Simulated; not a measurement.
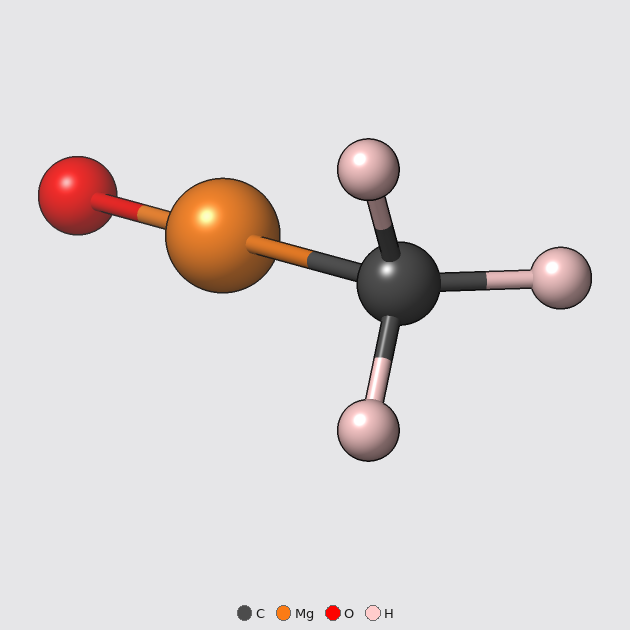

The species has charge −1 and is a spin singlet. The computed structure is the end point of a PBE0-D4/def2-TZVPD optimisation. No frequency run is at hand to confirm it as a minimum. Method: RKS PBE0-D4/def2-TZVPPD.

What does the calculation give?

The species is CH₃MgO⁻ (`[CH3][Mg][O-]`).
- HOMO energy (Kohn–Sham orbital): −0.05 eV

Run time: the PBE0-D4/def2-TZVPPD run behind this (6 atoms in its input) needed 2.1 s of wall time on 2 threads of Arm Neoverse V2. The host was shared, so the time is rough. The program was a development build.
